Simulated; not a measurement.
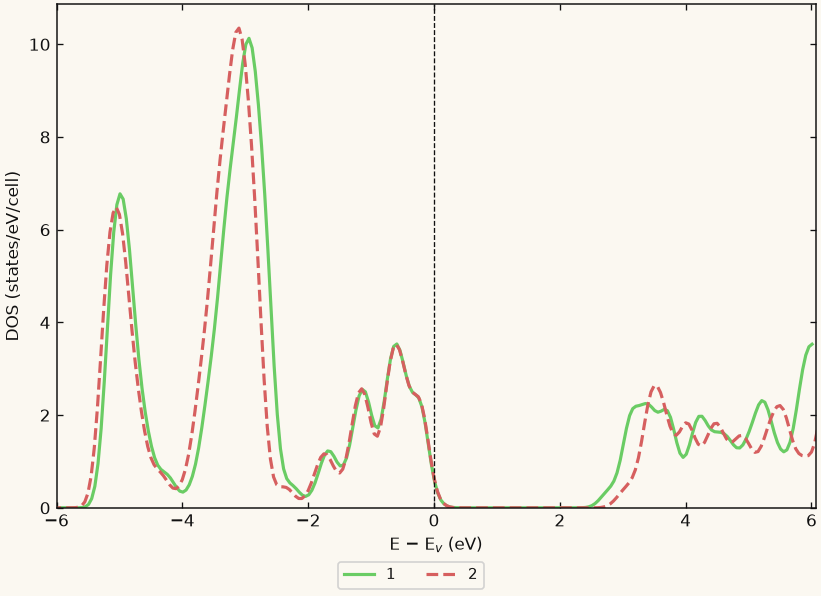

Total densities of states of TlF, space group P6_3mc (No. 186), 4 atoms in the cell, wurtzite type, hydrostatic strain −2.7%, by two methods on the same cell. The curves are built from the levels of the k mesh with Gaussians 0.3 eV wide, which also blur the band edges. Each is counted from its own valence-band top.

### Which curve is which? The methods: PBE, r2SCAN.

1 is PBE; 2 is r2SCAN. PBE gives a gap of 2.73 eV and r2SCAN gives a gap of 2.97 eV.

Settings. PBE: DFT, PBE, plane waves, PAW, no spin polarisation, 6×6×6 k mesh, 420 eV cutoff, Fermi-Dirac smearing of 0.02 eV. r2SCAN: DFT, r2SCAN, plane waves, PAW, no spin polarisation, 6×6×6 k mesh, 500 eV cutoff.

Spin-orbit coupling is left out, which matters for Tl.

Wall time of the runs with 4 atoms in the input: PBE single point, 1.8 s; r2SCAN single point, 4.1 s. They ran on 4 threads (processor not recorded). This isn't a like-for-like benchmark. The program was a development build.
